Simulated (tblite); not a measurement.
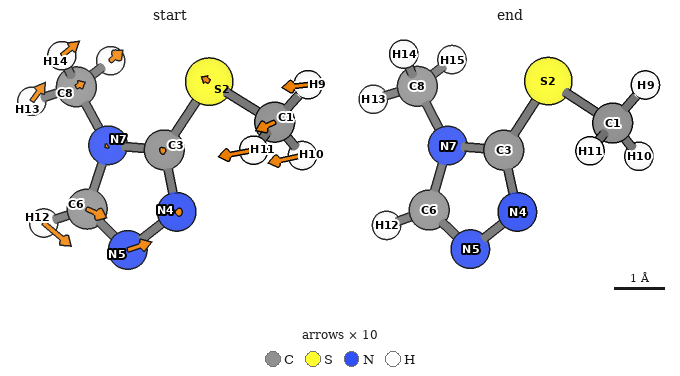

The structure of C₄H₇N₃S before (left) and after (right) a relaxation, at one scale. The orange arrows give the displacements, 10 times their true length.

A ball-and-stick model, seen at a tilt.

All numbers below come from GFN2-xTB geometry optimisation, gas phase (tblite). 

Describe what moved and what it gained.

The energy falls by 0.109 eV in 23 geometry steps. The atom that moves furthest after the best rigid fit is H11 (0.090 Å). By element the largest moves are H 0.090 Å, N 0.058 Å, C 0.057 Å, S 0.021 Å. Among the contacts that change: N4–N5 1.383 → 1.342 Å, N5–C6 1.318 → 1.297 Å, C8–H13 1.105 → 1.088 Å, C1–S2 1.824 → 1.811 Å. Among the angles between lasting bonds that change: C6–N7–C8 126.1° → 129.9°, H14–C8–H15 110.9° → 108.4°, C3–N7–C6 105.5° → 103.0°.
